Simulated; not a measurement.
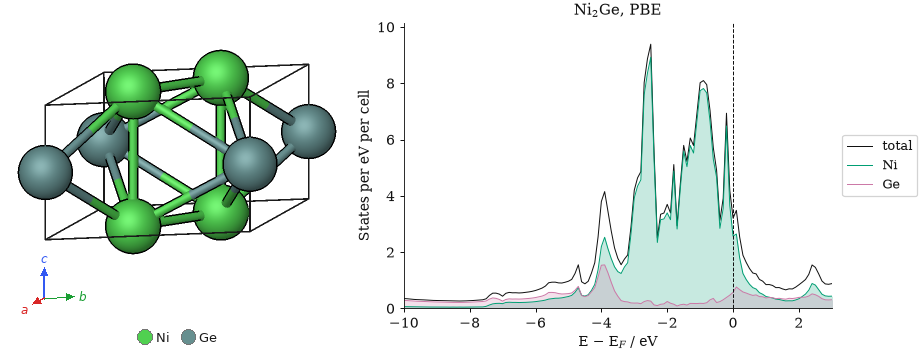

Density of states, beside the structure. Energies are counted from the Fermi level. The partial curves are projected on Löwdin-orthogonalised atomic shells.

Calculation on Ni2Ge, space group P6/mmm (No. 191), 3 atoms in the cell; a = 4.05 Å, b = 4.05 Å, c = 2.62 Å, α = 90.00°, β = 90.00°, γ = 120.00°.

Method: DFT PBE, scalar-relativistic, plane waves, PAW, no spin polarisation, 12×12×18 k mesh, 420 eV cutoff.

Q: Metal or insulator, and how many states lie at the Fermi level?

A: It is a metal. The density of states at the Fermi level isn't well fixed here: it changes fast, and within 0.3 eV it runs from 1.9 to 6.9 per eV and cell.

The run has no spin polarisation, so a magnetic state may lie lower. The structure is an invented one, so it need not be a known or stable phase.

Run time: the PBE single point behind this (3 atoms in its input) took 26 s of wall time on one thread of Intel Xeon 6975P-C (Granite Rapids), with a peak memory of 0.57 GiB. The host was shared, so the time is rough. The program was a development build.
